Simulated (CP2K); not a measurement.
# CH5FSi (SMILES C[SiH2]F): AM1

What is the vertical singlet–triplet gap of CH5FSi at AM1? 

The results are computed with CP2K 2026.2.

8 further runs of the same task are left out: 4 that didn't finish, 4 set aside as unsound or not needed.

## (1) The molecule

The species is CH5FSi (8 atoms), meant as a singlet with charge 0. As SMILES, `C[SiH2]F`. Geometry: relaxed at PBE0-D4/def2-TZVP.

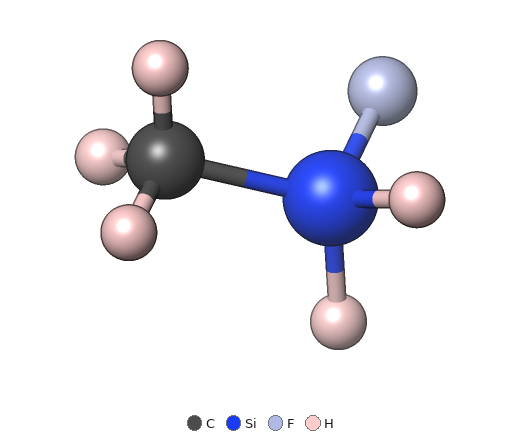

Viewed from a chosen angle; carbon dark grey, silicon blue, fluorine light blue, hydrogen pink.

## (2) The energy at AM1

job.inp

```
&GLOBAL
  PROJECT job
  RUN_TYPE ENERGY
  PRINT_LEVEL MEDIUM
&END GLOBAL

&FORCE_EVAL
  METHOD QS
  &DFT
    CHARGE 0
    MULTIPLICITY 1
    &QS
      METHOD AM1
      EPS_DEFAULT 1.0E-10
      &SE
        &COULOMB
          CUTOFF [angstrom] 50
          RC_RANGE [angstrom] 0
        &END COULOMB
        &EXCHANGE
          CUTOFF [angstrom] 50
          RC_RANGE [angstrom] 0
        &END EXCHANGE
      &END SE
    &END QS
    &POISSON
      PERIODIC NONE
      POISSON_SOLVER ANALYTIC
    &END POISSON
    &SCF
      SCF_GUESS ATOMIC
      EPS_SCF 1.0E-06
      MAX_SCF 80
      ADDED_MOS 2
      &DIAGONALIZATION
        ALGORITHM STANDARD
      &END DIAGONALIZATION
      &MIXING
        METHOD DIRECT_P_MIXING
        ALPHA 0.4
      &END MIXING
    &END SCF
    &PRINT
      &MOMENTS
        PERIODIC F
        REFERENCE COM
        MAX_MOMENT 1
      &END MOMENTS
      &MO ON
        ENERGIES T
        OCCUPATION_NUMBERS T
        NDIGITS 6
        &EACH
          QS_SCF 0
        &END EACH
        ADD_LAST NUMERIC
      &END MO
      &HIRSHFELD OFF
      &END HIRSHFELD
    &END PRINT
  &END DFT
  &SUBSYS
    &CELL
      ABC [angstrom] 19.5 19.7 19.4
      PERIODIC NONE
    &END CELL
    &COORD
      C     -0.521400     0.700300    -0.437000
      Si     0.448400    -0.642000     0.395200
      F      1.946500    -0.649600    -0.178800
      H     -0.562400     0.542500    -1.517100
      H     -1.546700     0.713200    -0.056500
      H     -0.077200     1.680300    -0.248400
      H      0.538700    -0.420800     1.860700
      H     -0.133700    -1.981200     0.126000
    &END COORD
    &TOPOLOGY
      &CENTER_COORDINATES
      &END CENTER_COORDINATES
    &END TOPOLOGY
  &END SUBSYS
&END FORCE_EVAL
```

The run is started by

```
OMP_NUM_THREADS=1 cp2k.psmp job.inp > job.out
```

Standard output:

```text
CP2K| version string:                                       CP2K version 2026.2
[...]
 GLOBAL| Method name                                                        CP2K
[...]
 GLOBAL| Run type                                                         ENERGY
[...]
                             - Atoms:                                          8
[...]
                             - Spherical basis functions:                     17
[...]
 Number of electrons:                                                         20
[...]
     1 P_Mix/Diag. 0.40E+00    0.0     0.86093758       -24.0936660034 -2.41E+01
[...]
    16 DIIS/Diag.  0.12E-06    0.0     0.00000031       -28.2115947202 -1.66E-11
  *** SCF run converged in    16 steps ***
  Core-core repulsion energy [eV]:                            947.87373785566228
  Core Hamiltonian energy [eV]:                             -1248.50818963372240
  Two-electron integral energy [eV]:                         -934.08416271936653
  Electronic energy [eV]:                                   -1715.55027099340555
  Total energy [eV]:                                         -767.67653313774326
  Atomic reference energy [eV]:                               763.31690983699116
  Heat of formation [kcal/mol]:                              -100.53530962144994
[...]
 SE_DIPOLE| Moment [Debye]          1.53710257      -0.31491080      -0.31308873
 SE_DIPOLE| Derivative [a.u.]       0.00000000       0.00000000       0.00000000
 ENERGY| Total FORCE_EVAL ( QS ) energy [hartree]            -28.211594720228817
[...]
```

Wall time 0.26 s (1 thread of Arm Neoverse V1, shared host).

## (3) The triplet at the same level

gas.inp

```
&GLOBAL
 PROJECT gas
 RUN_TYPE ENERGY
 PRINT_LEVEL MEDIUM
&END GLOBAL
&FORCE_EVAL
 METHOD QS
 &DFT
  CHARGE 0
  MULTIPLICITY 3
  LSD T
  &QS
   METHOD AM1
   EPS_DEFAULT 1.0E-10
   &SE
    &COULOMB
     CUTOFF [angstrom] 50
     RC_RANGE [angstrom] 0
    &END COULOMB
    &EXCHANGE
     CUTOFF [angstrom] 50
     RC_RANGE [angstrom] 0
    &END EXCHANGE
   &END SE
  &END QS
  ! isolated system
  &POISSON
   PERIODIC NONE
   POISSON_SOLVER ANALYTIC
  &END POISSON
  &SCF
   SCF_GUESS ATOMIC
   EPS_SCF 1.0E-06
   MAX_SCF 40
   &OT ON
    MINIMIZER CG
    PRECONDITIONER FULL_SINGLE_INVERSE
   &END OT
   &OUTER_SCF
    EPS_SCF 1.0E-06
    MAX_SCF 10
   &END OUTER_SCF
  &END SCF
  ! extra output
  &PRINT
   &MOMENTS
    PERIODIC F
    REFERENCE COM
    MAX_MOMENT 1
   &END MOMENTS
   &MO_CUBES
    NLUMO 3
    NHOMO -1
    WRITE_CUBE F
   &END MO_CUBES
   &HIRSHFELD OFF
   &END HIRSHFELD
  &END PRINT
 &END DFT
 ! atoms, cell and kinds
 &SUBSYS
  ! box in angstrom
  &CELL
   ABC [angstrom] 19.5 19.7 19.4
   PERIODIC NONE
  &END CELL
  &COORD
   C     -0.521400     0.700300    -0.437000
   Si     0.448400    -0.642000     0.395200
   F      1.946500    -0.649600    -0.178800
   H     -0.562400     0.542500    -1.517100
   H     -1.546700     0.713200    -0.056500
   H     -0.077200     1.680300    -0.248400
   H      0.538700    -0.420800     1.860700
   H     -0.133700    -1.981200     0.126000
  &END COORD
  &TOPOLOGY
   &CENTER_COORDINATES
   &END CENTER_COORDINATES
  &END TOPOLOGY
 &END SUBSYS
&END FORCE_EVAL
```

The run is started by

```
OMP_NUM_THREADS=1 cp2k.psmp -i gas.inp -o gas.out
```

Standard output:

```text
CP2K| version string:                                       CP2K version 2026.2
[...]
 GLOBAL| Method name                                                        CP2K
[...]
 GLOBAL| Run type                                                         ENERGY
[...]
                             - Atoms:                                          8
[...]
                             - Spherical basis functions:                     17
[...]
 Number of electrons:                                                         11
[...]
     1 OT CG       0.80E-01    0.0     0.15763148       -25.0050035207 -2.50E+01
[...]
    20 OT CG       0.32E+00    0.0     0.00000059       -28.0552404829 -7.85E-11
  *** SCF run converged in    20 steps ***
  Core-core repulsion energy [eV]:                            947.87373785566228
  Core Hamiltonian energy [eV]:                             -1244.25827045361302
  Two-electron integral energy [eV]:                         -934.07477073829659
  Electronic energy [eV]:                                   -1711.29565582276132
  Total energy [eV]:                                         -763.42191796709903
  Atomic reference energy [eV]:                               763.31690983699116
  Heat of formation [kcal/mol]:                                -2.42154519895079
[...]
 SE_DIPOLE| Moment [Debye]          1.20612166      -0.22886792      -0.10769812
 SE_DIPOLE| Derivative [a.u.]       0.00000000       0.00000000       0.00000000
 *** WARNING in qs_scf_post_se.F:140 :: Printing of MO cube files not ***
 *** implemented for Semi-Empirical method.                           ***
 ENERGY| Total FORCE_EVAL ( QS ) energy [hartree]            -28.055240482859919
[...]
```

Run time: 1.5 s. Hardware: 1 thread of Arm Neoverse V1, shared host.

## (4) What came out

At AM1:

| quantity | value |
| --- | --- |
| singlet: total energy | -28.21159 Eh |
| singlet: dipole moment | 1.60 D |
| singlet: HOMO energy | -11.34 eV |
| singlet: LUMO energy | 1.47 eV |
| singlet: HOMO–LUMO gap | 12.81 eV |
| singlet: heat of formation | -100.5 kcal/mol |
| triplet: total energy | -28.05524 Eh |
| triplet: dipole moment | 1.23 D |
| triplet: heat of formation | -2.4 kcal/mol |
| vertical energy of the triplet above the singlet | 4.255 eV |

In words: At this shape the triplet lies 4.25 eV (411 kJ/mol) above the singlet.
